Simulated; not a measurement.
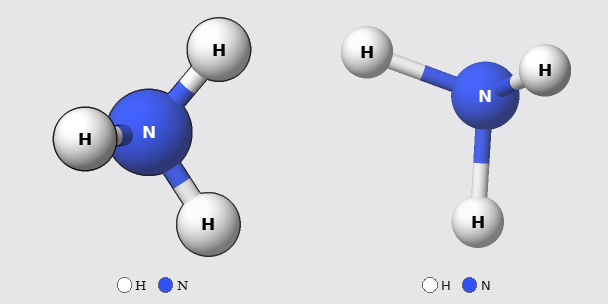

Two views of one molecule.

The computed structure is the end point of a PBE0-D4/def2-TZVP optimisation.

Give the formula.

Answer. NH₃, 4 atoms: 1 nitrogen and 3 hydrogen.

How many bonds of each kind are drawn?

Answer. 3 N–H. Sticks follow a distance rule.

How many atoms are distinct by symmetry?

Answer. 2: 3 H, 1 N.

Which point group does it belong to?

Answer. C3v.

The parts below concern this one geometry. Atoms keep their numbers from picture to picture.

### Shape

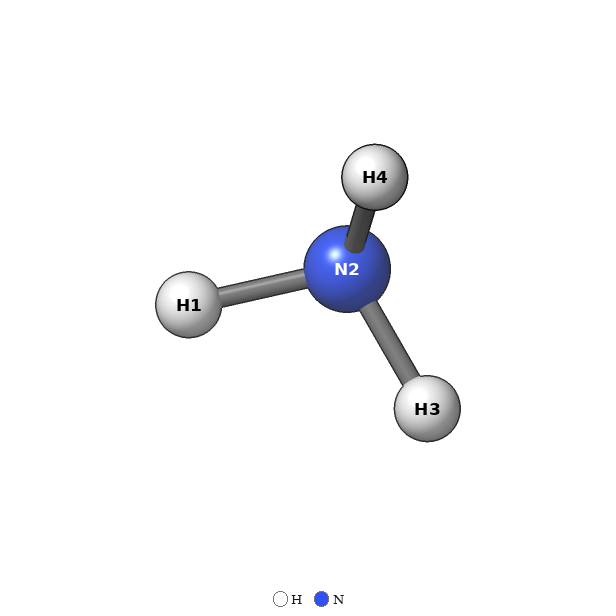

Atoms carry their numbers in the input.

List the bonds and their lengths.

```
 bond  length (Å)
H1–N2       1.013
N2–H3       1.013
N2–H4       1.013
```

### Electronic properties

Level of theory: RKS PBE0-D4/def2-TZVP.

Estimate the harmonic zero-point energy.

Answer. 90.5 kJ/mol.

Give the dipole moment at this level.

Answer. 1.69 D.

### Thermal motion

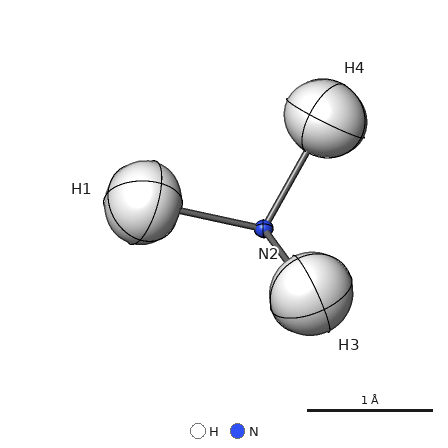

Displacement ellipsoids at the 50 % level, enlarged 3 times, from the internal vibrations of the free molecule (harmonic, no overall translation or rotation; no half-axis is drawn under 0.075 Å). Vibrations computed with RKS PBE0-D4/def2-TZVP. Temperature: 400 K.

Which atom has the largest mean-square displacement?

Answer. H1, H3, H4, with U_eq = 0.0052 Å².

Give the displacement parameters, one line for each set of equivalent atoms.

| atom | U_eq (Å²) | rms amplitudes (Å) |
| --- | --- | --- |
| H1, H3, H4 | 0.0052 | 0.066, 0.074, 0.075 |
| N2 | 0.00011 | 0.008, 0.008, 0.014 |

### Charges

The questions are on Mulliken charges. Level of theory: RKS PBE0-D4/def2-TZVP.

List the Mulliken charges.

```csv
atom,value (e)
H1,0.23
N2,−0.70
H3,0.23
H4,0.23
```

Mulliken values depend strongly on the basis set and can even reverse the polarity of a bond.

Wall-clock times with 4 atoms in the input: PBE0-D4/def2-TZVP relaxation, 0.71 s; PBE0-D4/def2-TZVP vibrational analysis, 2.1 s. They ran on 4 threads of AMD EPYC 7R13. Launch command: `dft run in.yaml --threads 4 --pin off --events-out ev --progress --plain --max-ram 63488MiB --backend cpu`. The times give a sense of scale, and aren't a controlled comparison. The hosts were shared, and the program was a development build.
